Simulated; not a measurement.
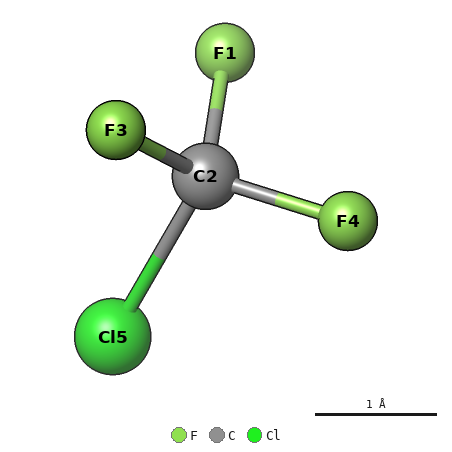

Simulated data, not a measurement (program: the program).

Atoms carry their numbers in the input. Charge +1, doublet. Geometry: the geometry of the neutral molecule.

**What is the geometry at C2?**

C2 has 4 neighbours (F1 at 1.32, F3 at 1.32, F4 at 1.32, Cl5 at 1.76 Å); the arrangement is tetrahedral.

Cost: the PBE-D4/def2-TZVPP run behind this (5 atoms in its input) took 39 s of wall time on 2 threads (processor not recorded). The program was a development build.
